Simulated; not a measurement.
## What a change does: single-point calculation on C2H6AlFO

System: C2H6AlFO, SMILES C[CH2][Al]([OH])[F].
Method of the first run: RKS SPW92/def2-TZVPP.

The geometry comes from this level: PBE0-D4/def2-TZVP. Text and figures count atoms from 1; the logs count them from 0 in places.

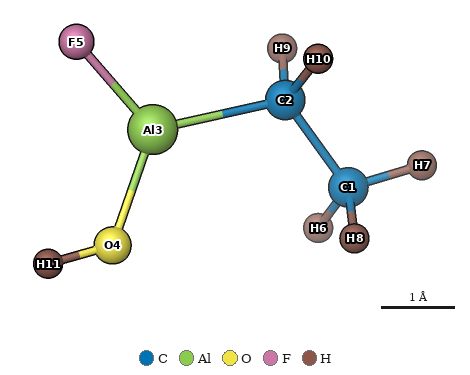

**Figure 1.** The structure as given in the input (ball-and-stick view, seen at a tilt; atoms are numbered from 1 in the order of the input). Sticks mark near contacts. Bond lengths as drawn: Al–C 1.94 Å, Al–F 1.65 Å, Al–O 1.69 Å, C–C 1.53 Å, C–H 1.09 to 1.10 Å and H–O 0.96 Å.

## The input, the first run
```yaml
crystal:
  periodic: [false, false, false]
  atoms:
    - {symbol: C, position_ang: [-0.899708, 0.186682, -1.220807]}
    - {symbol: C, position_ang: [-0.558308, 0.711519, 0.173930]}
    - {symbol: Al, position_ang: [0.863775, -0.228360, 1.100572]}
    - {symbol: O, position_ang: [1.656495, -1.532424, 0.375190]}
    - {symbol: F, position_ang: [1.327646, 0.231512, 2.620375]}
    - {symbol: H, position_ang: [-1.218628, -0.857679, -1.192499]}
    - {symbol: H, position_ang: [-1.706414, 0.763481, -1.682270]}
    - {symbol: H, position_ang: [-0.038867, 0.232781, -1.891627]}
    - {symbol: H, position_ang: [-1.444207, 0.690935, 0.820586]}
    - {symbol: H, position_ang: [-0.278375, 1.771276, 0.128398]}
    - {symbol: H, position_ang: [2.362091, -2.026624, 0.788754]}
basis:
  gaussian: {orbitals: def2-TZVPP}
hamiltonian: {xc: lda}
output: {orbitals: {seedname: orbitals}}
```

Hardware: 4 CPU threads, shared host.

## Output (the first run)
```
Functional definition: SPW92
  exchange = slater_x
  correlation = pw_c
1290 factors; their error is unknown
mean field evaluation 1: about -13436.5274 eV, gradient 1.1e2 eV
mean field evaluation 2: about -13359.8777 eV, gradient 2.1e2 eV
mean field evaluation 4: about -13457.6488 eV, gradient 2.5e1 eV
mean field evaluation 8: about -13458.7299 eV, gradient 1.5e-1 eV
mean field evaluation 16: about -13458.7071 eV, gradient 2.3e-4 eV
mean field -13458.70712974 eV, -494.5983643785 hartree, gradient 2.8e-5 eV, S^2 0.000000; 0 other end points of the search recorded, 0 dependent functions left out
reference -13458.70717530 eV, -494.5983660528 hartree; 24, 24 occupied and 226, 226 virtual orbitals, 1290 factors
Total energy: -13458.70717530 eV, -494.5983660528 hartree
```

For the second run the input was changed thus:
```diff
-hamiltonian: {xc: lda}
+hamiltonian: {xc: {name: revPBE}, dispersion: d4}
```

How does the second run compare with the first run?

The total energies belong to different models, so their difference says nothing on which is more stable or more accurate. The HOMO goes from −6.97 to −6.79 eV. The LUMO goes from −1.30 to −0.97 eV.

## Output (the second run)
```
Functional definition: revPBE
  parameter kappa = 1.245
  parameter beta = 0.06672455060314922
  exchange = pbe_x(kappa = kappa, mu = beta*pi^2/3)
  correlation = pbe_c(beta = beta)
1290 factors; their error is unknown
mean field evaluation 1: about -13515.5501 eV, gradient 1.0e2 eV
mean field evaluation 2: about -13445.8642 eV, gradient 2.0e2 eV
mean field evaluation 4: about -13535.2495 eV, gradient 2.2e1 eV
mean field evaluation 8: about -13536.1153 eV, gradient 1.2e-1 eV
mean field evaluation 16: about -13536.0913 eV, gradient 3.2e-4 eV
mean field -13536.09126189 eV, -497.4421787824 hartree, gradient 6.2e-5 eV, S^2 0.000000; 0 other end points of the search recorded, 0 dependent functions left out
reference -13536.09132441 eV, -497.4421810800 hartree; 24, 24 occupied and 226, 226 virtual orbitals, 1290 factors
Total energy: -13536.65818520 eV, -497.4630128298 hartree
```

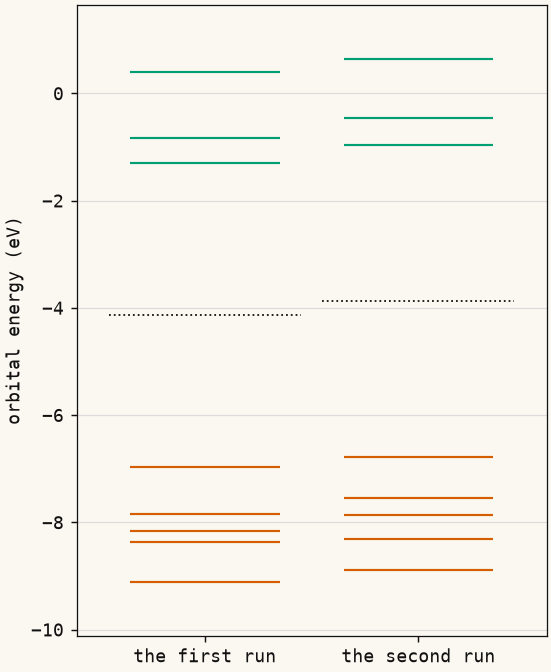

**Figure 2.** The five highest filled and three lowest empty orbital energies of the two runs; the dotted lines part filled from empty levels. The HOMO–LUMO gap is 5.67 eV in the first run and 5.82 eV in the second run.

## The two runs side by side

| quantity | the first run | the second run |
| --- | --- | --- |
| outcome | converged | converged |
| total energy (hartree) | −494.598366 | −497.463013 |
| HOMO (eV) | −6.97 | −6.79 |
| LUMO (eV) | −1.30 | −0.97 |
| basis functions | 250 | 250 |
| wall time (shared host) | 5 s | 7.5 s |
